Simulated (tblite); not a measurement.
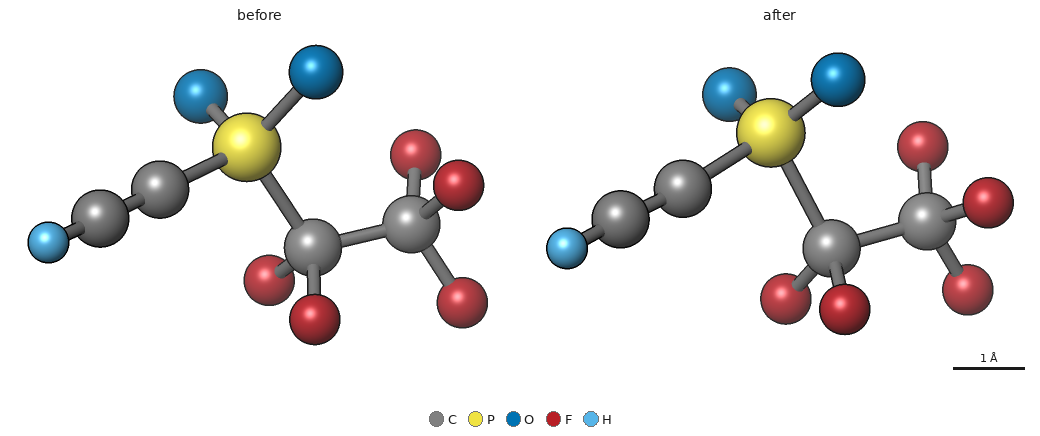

The structure of C$_{4}$HF$_{5}$O$_{2}$P (charge −1) before (left) and after (right) a relaxation, at one scale.

Style: ball-and-stick. Shown at a tilt.

Theory: GFN2-xTB geometry optimisation, gas phase (tblite 0.8.0). 

**Describe what moved and what it gained.**

The atom that moves furthest after the best rigid fit is an F atom (0.47 Å). By element the largest moves are F 0.47 Å, H 0.25 Å, P 0.22 Å, C 0.19 Å, O 0.16 Å. Some distances before and after: O–P 1.691 → 1.476 Å, C–P 1.830 → 1.921 Å, C–F 1.401 → 1.329 Å, C–C 1.484 → 1.518 Å. Bond angles that change, for instance: C–P–C 108.4° → 94.1°, O–P–O 109.2° → 122.7°, P–C–C 113.4° → 105.9°. Among other motions, groups turn about C–C by about 25°. Over 78 geometry steps the energy falls by 155.5 kJ/mol.

Timing: the GFN2-xTB geometry optimisation behind this (13 atoms in its input) needed 0.59 s on one thread of Arm Neoverse V1, with a peak memory of 0.18 GiB. The host was shared, so the time is rough.
